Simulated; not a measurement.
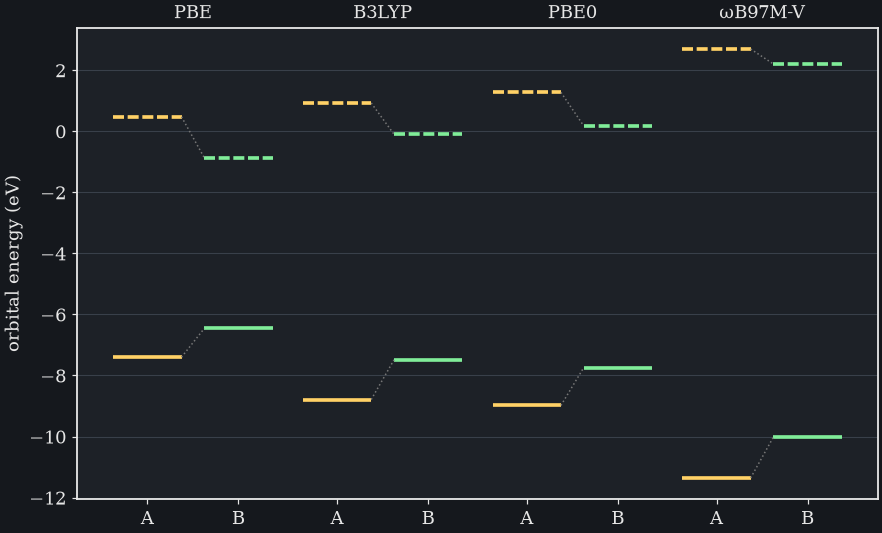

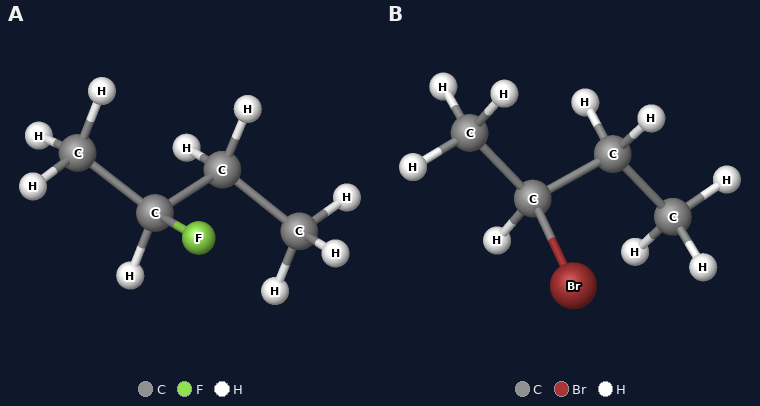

One change: A, C₄H₉F (SMILES CC[C@H](C)F), becomes B, C₄H₉Br (SMILES CC[C@H](C)Br). F on C is replaced by Br. HOMO (solid) and LUMO (dashed) computed in def2-TZVPP at PBE0-D4/def2-TZVP geometries, both minima by their frequencies, gas phase. Empty levels above zero depend strongly on the basis.

**What does the change do to HOMO and LUMO?**

PBE: the HOMO rises by 0.94 eV, the LUMO falls by 1.34 eV, and the separation goes from 7.87 to 5.59 eV. B3LYP: the HOMO rises by 1.30 eV, the LUMO falls by 1.02 eV, and the separation goes from 9.72 to 7.39 eV. PBE0: the HOMO rises by 1.24 eV, the LUMO falls by 1.10 eV, and the separation goes from 10.26 to 7.92 eV. ωB97M-V: the HOMO rises by 1.34 eV, the LUMO falls by 0.49 eV, and the separation goes from 14.05 to 12.22 eV.

**Do the functionals agree on the effect?**

They agree on the direction for both levels; the HOMO shift lies between 0.94 and 1.34 eV and the LUMO shift between −1.34 and −0.49 eV, while the separations themselves differ by up to 6.6 eV between functionals.

Caveats: one conformer of each flexible molecule.
